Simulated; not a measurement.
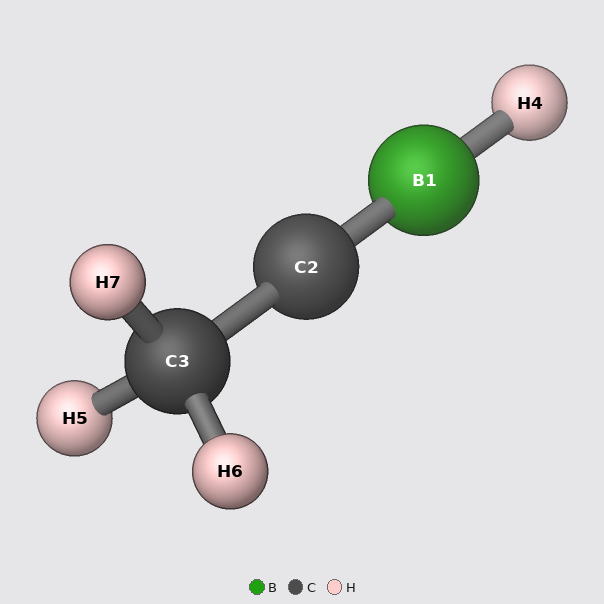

The species has charge −1 and is a spin singlet. The geometry was computed by an optimisation with PBE-D4/def2-SVPD. No frequency run is at hand to confirm it as a minimum.

Describe the coordination of atom 2.

C2 has 2 neighbours (B1 at 1.34, C3 at 1.47 Å); the arrangement is linear.

Describe the coordination of atom 1.

B1 has 2 neighbours (C2 at 1.34, H4 at 1.20 Å); the arrangement is linear.

What is the geometry at C3?

C3 has 4 neighbours (C2 at 1.47, H5 at 1.12, H6 at 1.12, H7 at 1.12 Å); the arrangement is tetrahedral.

Time and hardware: the calculation behind this (7 atoms in its input) needed 19 s (wall time) on 2 threads of Arm Neoverse N1. The host was shared, and the program was a development build.
